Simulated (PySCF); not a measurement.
# C₄H₁₄BN: runs on many settings

Which settings matter for C₄H₁₄BN (`C[BH2-][NH2+]CCC`)?

Computed with PySCF 2.14.0, with density-fitted response routines of our own, on a single molecule in the gas phase. Atoms are numbered from 0 throughout.

### 1 The molecule as given

20 atoms, charge 0, multiplicity 1; geometry from: GFN2-xTB.

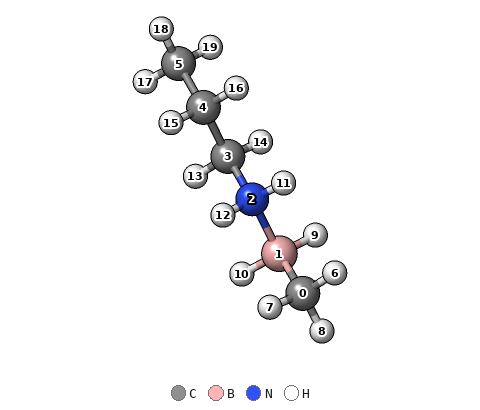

As it starts; carbon grey, boron pink, nitrogen blue, hydrogen white, atoms numbered.

### 2 NMR shieldings: PBE0/6-31G*

What the job is given:

```
{"job": {"kind": "nmr", "xc": "PBE0", "basis": "6-31G*", "pop": true, "scf": {"damp": 0.2}}, "charge": 0, "multiplicity": 1}
C      3.185980     0.297782    -0.307251
B      1.947216    -0.449870     0.428035
N      0.600413     0.218391    -0.253815
C     -0.675118    -0.290815     0.240991
C     -1.878787     0.367966    -0.430414
C     -3.189170    -0.190344     0.111982
H      3.195732     0.135596    -1.386728
H      3.182991     1.377302    -0.145184
H      4.137688    -0.068637     0.068749
H      1.883216    -1.616582     0.185101
H      1.869106    -0.208080     1.594168
H      0.686142     0.057222    -1.253614
H      0.673613     1.218835    -0.090560
H     -0.704292    -0.123509     1.319508
H     -0.690555    -1.369472     0.072647
H     -1.847073     1.447548    -0.259124
H     -1.832805     0.198930    -1.509829
H     -3.262902    -0.016896     1.182837
H     -4.037069     0.286684    -0.372899
H     -3.249475    -1.261372    -0.065510
```

With the program's defaults for keys left out, this is: GIAO PBE0/6-31G* NMR shielding, non-relativistic, gas phase.

The run is started by

```console
$ OMP_NUM_THREADS=1 python probes_run.py task.json out
```

The driver reads the jobs from task.json and runs them one after another.

Log:

```text
damping 0.20 in the first 6 cycles
final grid: 142240 points
cycle   1  E = -240.0729718367  dE =  3.133e-01  |g| = 5.295e-01  |ddm| = 3.505e+00
cycle   2  E = -240.1278665766  dE = -5.489e-02  |g| = 3.287e-01  |ddm| = 8.952e-01
cycle   3  E = -240.1439510841  dE = -1.608e-02  |g| = 2.250e-01  |ddm| = 4.894e-01
cycle   4  E = -240.1505066821  dE = -6.556e-03  |g| = 1.601e-01  |ddm| = 3.281e-01
cycle   5  E = -240.1534825485  dE = -2.976e-03  |g| = 1.205e-01  |ddm| = 2.316e-01
cycle   6  E = -240.1518287333  dE =  1.654e-03  |g| = 1.464e-01  |ddm| = 2.150e-01
cycle   7  E = -240.1490030960  dE =  2.826e-03  |g| = 1.841e-01  |ddm| = 2.617e-01
cycle   8  E = -240.1570487807  dE = -8.046e-03  |g| = 1.035e-02  |ddm| = 1.443e-01
cycle   9  E = -240.1570737298  dE = -2.495e-05  |g| = 4.401e-04  |ddm| = 8.703e-03
cycle  10  E = -240.1570737578  dE = -2.802e-08  |g| = 3.143e-04  |ddm| = 7.382e-04
cycle  11  E = -240.1570737830  dE = -2.526e-08  |g| = 2.916e-05  |ddm| = 2.884e-04
cycle  12  E = -240.1570737832  dE = -2.165e-10  |g| = 8.088e-06  |ddm| = 3.626e-05
converged SCF energy = -240.1570737832

GIAO shielding tensors (ppm)
atom      isotropic    diamagn.    paramagn.     s11        s22        s33       span
  0 C      191.676     246.459     -54.782    186.484    193.068    195.477      8.994
  1 B      127.222     188.304     -61.081    109.223    124.386    148.059     38.836
  2 N      204.522     318.680    -114.157    192.571    193.655    227.340     34.769
  3 C      148.023     244.311     -96.288    119.235    143.965    180.868     61.633
  4 C      168.880     246.704     -77.824    154.600    168.750    183.290     28.690
  5 C      183.359     245.261     -61.902    175.204    178.337    196.536     21.332
  6 H       32.807      30.345       2.462     29.340     31.092     37.988      8.648
  7 H       32.807      30.353       2.454     29.340     31.092     37.989      8.649
  8 H       32.150      29.276       2.874     28.419     28.772     39.259     10.840
  9 H       29.936      31.375      -1.439     26.339     30.426     33.043      6.704
 10 H       29.935      31.376      -1.441     26.340     30.423     33.042      6.702
 11 H       29.951      32.363      -2.412     23.688     30.077     36.087     12.399
 12 H       29.949      32.375      -2.426     23.691     30.071     36.086     12.395
 13 H       29.379      31.619      -2.240     24.332     31.285     32.519      8.188
 14 H       29.378      31.636      -2.257     24.329     31.288     32.518      8.189
 15 H       30.797      31.403      -0.606     26.244     31.049     35.098      8.854
 16 H       30.798      31.400      -0.602     26.246     31.051     35.098      8.852
 17 H       31.429      28.859       2.570     27.172     29.856     37.259     10.087
 18 H       31.161      28.123       3.038     26.611     28.726     38.148     11.536
 19 H       31.428      28.855       2.573     27.172     29.853     37.259     10.087
```

Wall time 54 s (1 thread, shared host).

The references, computed at this level on geometries of the same kind, shield at (ppm): ¹H TMS 32.41, ¹³C TMS 196.4, ¹⁵N NH3 261.4, ¹¹B BF3·OEt2 111.5. Their shielding less the atom's gives the shift. The references are single molecules in the gas phase, so shifts against H2O, NH3, PH3, H3PO4 or CFCl3 are not on the usual liquid scales and can be off by tens of ppm. Atoms listed in one row are averaged.

```tsv
atoms	environment	σ (ppm)	δ (ppm)
C3	sp3 CH2 bonded to N	148.0	48.4
C4	sp3 CH2	168.9	27.5
C5	methyl carbon	183.4	13.0
C0	methyl carbon bonded to B	191.7	4.7
H13, H14	hydrogen on an sp3 CH2 bonded to N	29.38	3.03
H9, H10	hydrogen on a boron bonded to C, N	29.94	2.48
H11, H12	hydrogen on a donor nitrogen of a Lewis adduct	29.95	2.46
H15, H16	hydrogen on an sp3 CH2	30.80	1.61
H17, H18, H19	hydrogen on a methyl carbon	31.34	1.07
H6, H7, H8	hydrogen on a methyl carbon bonded to B	32.59	-0.18
B1	boron bonded to C, N, 2 H	127.2	-15.7
N2	donor nitrogen of a Lewis adduct	204.5	56.9
```

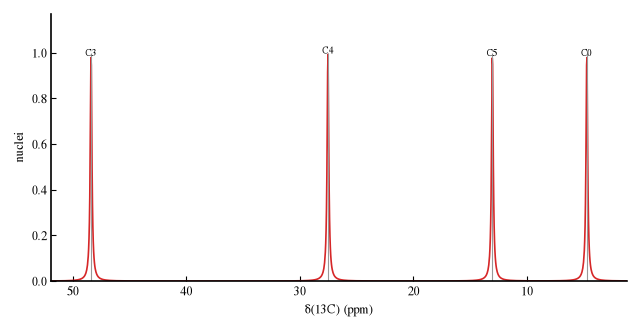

¹³C lines at the computed shifts, without couplings. Lines are broadened to a width of 0.17 ppm (Lorentzian).

The run also stored atomic charges by several schemes (e):

```tsv
atoms	Mulliken	IAO	Hirshfeld	ESP fit
C0	-0.66	-0.55	-0.20	-0.50
B1	0.08	-0.19	-0.05	0.34
N2	-0.70	-0.28	-0.02	-0.28
C3	-0.18	-0.15	0.01	0.02
C4	-0.35	-0.26	-0.06	0.14
C5	-0.53	-0.42	-0.10	-0.34
```

ESP fit charges:

C0 -0.50; B1 0.34; N2 -0.28; C3 0.02; C4 0.14; C5 -0.34; H6 0.06; H7 0.06; H8 0.11; H9 -0.24; H10 -0.24; H11 0.25; H12 0.25; H13 0.06; H14 0.06; H15 -0.01; H16 -0.01; H17 0.09; H18 0.10; H19 0.09

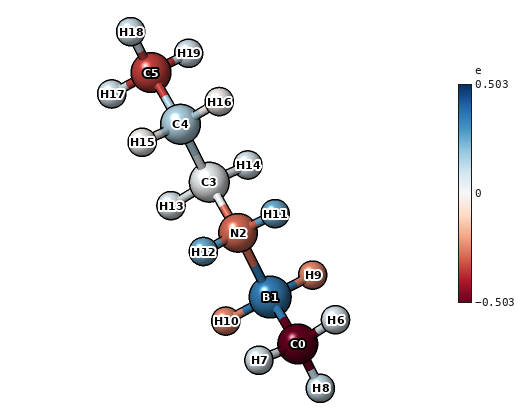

ESP fit charges, as colours on the atoms.

Mayer bond orders: C0–B1 0.97, B1–N2 0.59, N2–C3 0.92, C3–C4 0.99, C4–C5 1.01.

Orbitals, density, ELF and potential are computed afterwards from the orbital file.

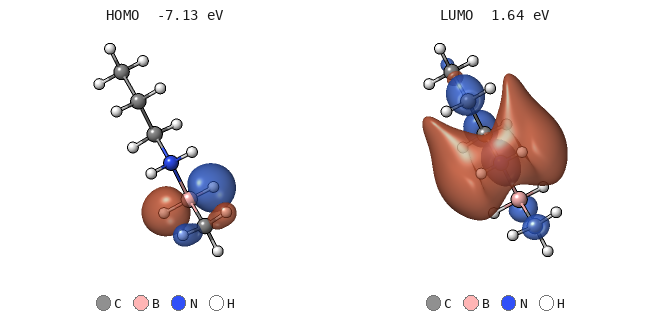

Frontier orbitals at PBE0/6-31G*; each surface holds 70 % of the orbital's density, blue and red mark the sign.

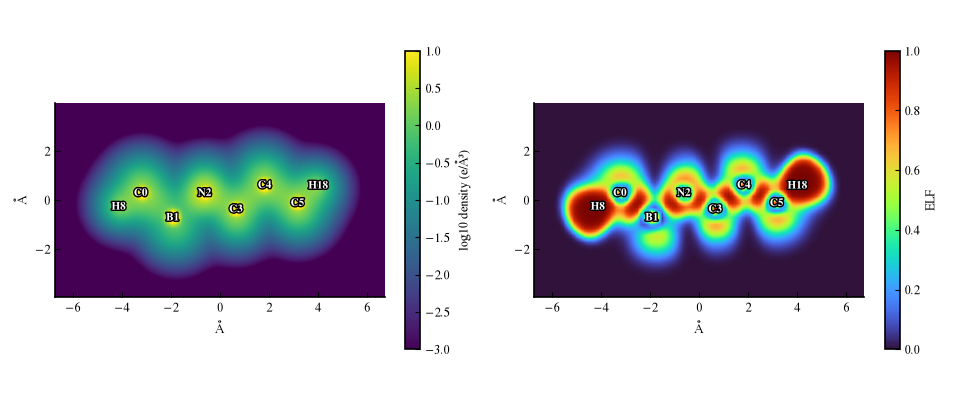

Density (left) and ELF (right) in a plane through or near 8 of the atoms.

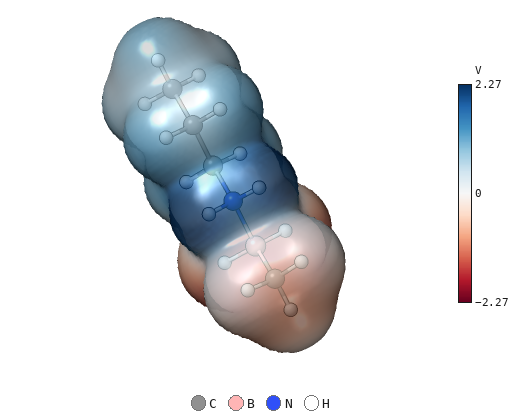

The potential that a unit positive charge feels on the 0.002 e/bohr³ surface, from -1.66 to 2.27 V.

### 3 Shielding tensors: PBE0/6-311G**

The job, as its differences from that of step 2:

```diff
@@ -1,2 +1,2 @@
-{"job": {"kind": "nmr", "xc": "PBE0", "basis": "6-31G*", "pop": true, "scf": {"damp": 0.2}}, "charge": 0, "multiplicity": 1}
+{"job": {"kind": "nmr", "xc": "PBE0", "basis": "6-311G**", "pop": true, "scf": {"conv": 1e-08}}, "charge": 0, "multiplicity": 1}
 C      3.185980     0.297782    -0.307251
```

Level: GIAO PBE0/6-311G** NMR shielding, non-relativistic, gas phase.

Log:

```text
final grid: 142240 points
cycle   1  E = -240.1449952222  dE =  3.203e-01  |g| = 5.316e-01  |ddm| = 3.023e+00
cycle   2  E = -240.1420303534  dE =  2.965e-03  |g| = 5.612e-01  |ddm| = 9.969e-01
cycle   3  E = -240.2292852138  dE = -8.725e-02  |g| = 4.598e-02  |ddm| = 4.999e-01
cycle   4  E = -240.2296783924  dE = -3.932e-04  |g| = 2.289e-02  |ddm| = 5.141e-02
cycle   5  E = -240.2298018844  dE = -1.235e-04  |g| = 5.072e-03  |ddm| = 2.036e-02
cycle   6  E = -240.2298075704  dE = -5.686e-06  |g| = 1.653e-03  |ddm| = 4.783e-03
cycle   7  E = -240.2298081355  dE = -5.651e-07  |g| = 3.091e-04  |ddm| = 1.111e-03
cycle   8  E = -240.2298081558  dE = -2.023e-08  |g| = 8.182e-05  |ddm| = 2.496e-04
cycle   9  E = -240.2298081572  dE = -1.471e-09  |g| = 2.237e-05  |ddm| = 6.426e-05
converged SCF energy = -240.2298081572

GIAO shielding tensors (ppm)
atom      isotropic    diamagn.    paramagn.     s11        s22        s33       span
  0 C      186.273     245.618     -59.345    178.483    188.087    192.250     13.767
  1 B      119.506     189.217     -69.711    101.125    116.246    141.147     40.022
  2 N      191.698     309.957    -118.260    174.921    180.443    219.729     44.808
  3 C      138.415     245.787    -107.372    108.802    133.738    172.706     63.903
  4 C      159.671     246.014     -86.343    143.784    159.832    175.397     31.613
  5 C      177.217     243.205     -65.987    168.162    171.294    192.196     24.034
  6 H       32.504      30.221       2.283     29.063     30.654     37.794      8.731
  7 H       32.504      30.233       2.270     29.062     30.654     37.794      8.732
  8 H       31.881      29.226       2.655     28.208     28.509     38.927     10.719
  9 H       29.712      31.768      -2.055     26.255     30.250     32.632      6.377
 10 H       29.711      31.767      -2.056     26.256     30.247     32.631      6.376
 11 H       29.490      32.873      -3.383     23.193     29.494     35.782     12.589
 12 H       29.488      32.895      -3.407     23.196     29.487     35.782     12.586
 13 H       29.114      32.342      -3.228     24.185     30.982     32.175      7.990
 14 H       29.114      32.344      -3.231     24.182     30.985     32.174      7.991
 15 H       30.483      31.690      -1.206     25.883     30.737     34.830      8.947
 16 H       30.484      31.677      -1.192     25.885     30.739     34.829      8.945
 17 H       31.139      28.515       2.624     26.892     29.417     37.107     10.215
 18 H       30.800      27.524       3.275     26.227     28.157     38.016     11.789
 19 H       31.138      28.505       2.633     26.893     29.414     37.108     10.215
```

Run time: 73 s. Hardware: 1 thread, shared host.

Key values: δ C3 52.0, C4 30.7, C5 13.2, C0 4.1, H13 2.97, H11 2.59 ppm (means over like atoms).

### 4 Nuclear shieldings: PBE0/6-31G

The job, as its differences from that of step 3:

```diff
@@ -1,2 +1,2 @@
-{"job": {"kind": "nmr", "xc": "PBE0", "basis": "6-311G**", "pop": true, "scf": {"conv": 1e-08}}, "charge": 0, "multiplicity": 1}
+{"job": {"kind": "nmr", "xc": "PBE0", "basis": "6-31G", "pop": true, "grid": 4}, "charge": 0, "multiplicity": 1}
 C      3.185980     0.297782    -0.307251
```

Method: GIAO PBE0/6-31G NMR shielding, non-relativistic, gas phase.

Log:

```text
coarse grid: 15176 points
cycle   1  E = -240.0742817229  dE =  3.642e-01  |g| = 5.102e-01  |ddm| = 3.528e+00
cycle   2  E = -240.0837791579  dE = -9.497e-03  |g| = 4.954e-01  |ddm| = 1.186e+00
cycle   3  E = -240.1539670741  dE = -7.019e-02  |g| = 4.455e-02  |ddm| = 5.439e-01
cycle   4  E = -240.1544489826  dE = -4.819e-04  |g| = 1.639e-02  |ddm| = 7.008e-02
cycle   5  E = -240.1545185871  dE = -6.960e-05  |g| = 4.513e-03  |ddm| = 2.198e-02
cycle   6  E = -240.1545233578  dE = -4.771e-06  |g| = 1.152e-03  |ddm| = 5.628e-03
final grid: 390328 points
cycle   7  E = -240.1024957625  dE = -2.272e-05  |g| = 9.425e-03  |ddm| = 2.417e-02
cycle   8  E = -240.1024916270  dE =  4.136e-06  |g| = 1.043e-02  |ddm| = 1.919e-02
cycle   9  E = -240.1025192159  dE = -2.759e-05  |g| = 6.305e-04  |ddm| = 9.783e-03
cycle  10  E = -240.1025193080  dE = -9.210e-08  |g| = 1.096e-04  |ddm| = 5.687e-04
cycle  11  E = -240.1025193104  dE = -2.405e-09  |g| = 3.867e-05  |ddm| = 1.361e-04
cycle  12  E = -240.1025193108  dE = -4.339e-10  |g| = 5.437e-06  |ddm| = 4.880e-05
converged SCF energy = -240.1025193108

GIAO shielding tensors (ppm)
atom      isotropic    diamagn.    paramagn.     s11        s22        s33       span
  0 C      195.394     245.794     -50.400    189.363    196.708    200.111     10.748
  1 B      129.670     184.280     -54.610    110.537    126.201    152.272     41.735
  2 N      210.095     321.860    -111.765    196.805    198.659    234.821     38.016
  3 C      152.983     241.968     -88.985    122.361    148.692    187.896     65.534
  4 C      173.978     245.702     -71.724    158.003    173.873    190.057     32.055
  5 C      188.066     244.044     -55.977    179.187    182.896    202.116     22.929
  6 H       33.323      30.487       2.835     29.802     31.491     38.675      8.873
  7 H       33.323      30.480       2.843     29.801     31.491     38.676      8.874
  8 H       32.602      29.874       2.729     28.629     29.019     40.158     11.529
  9 H       30.228      30.688      -0.460     26.301     30.521     33.863      7.562
 10 H       30.227      30.655      -0.428     26.302     30.517     33.862      7.560
 11 H       30.809      33.249      -2.439     24.521     30.673     37.234     12.712
 12 H       30.808      33.218      -2.410     24.524     30.667     37.233     12.709
 13 H       29.915      31.083      -1.168     24.558     31.608     33.579      9.021
 14 H       29.914      31.151      -1.236     24.555     31.610     33.578      9.022
 15 H       31.438      31.439      -0.001     26.668     31.516     36.129      9.461
 16 H       31.439      31.477      -0.038     26.669     31.519     36.129      9.460
 17 H       31.945      28.708       3.237     27.445     30.251     38.138     10.693
 18 H       31.739      28.724       3.015     26.980     29.063     39.174     12.194
 19 H       31.944      28.730       3.214     27.446     30.248     38.138     10.693
```

It took 63 s on 1 thread, shared host.

In short: δ C3 48.7, C4 27.8, C5 13.7, C0 6.3, H13 3.16, H9 2.84 ppm (means over like atoms).

[end of part 1 of 2]
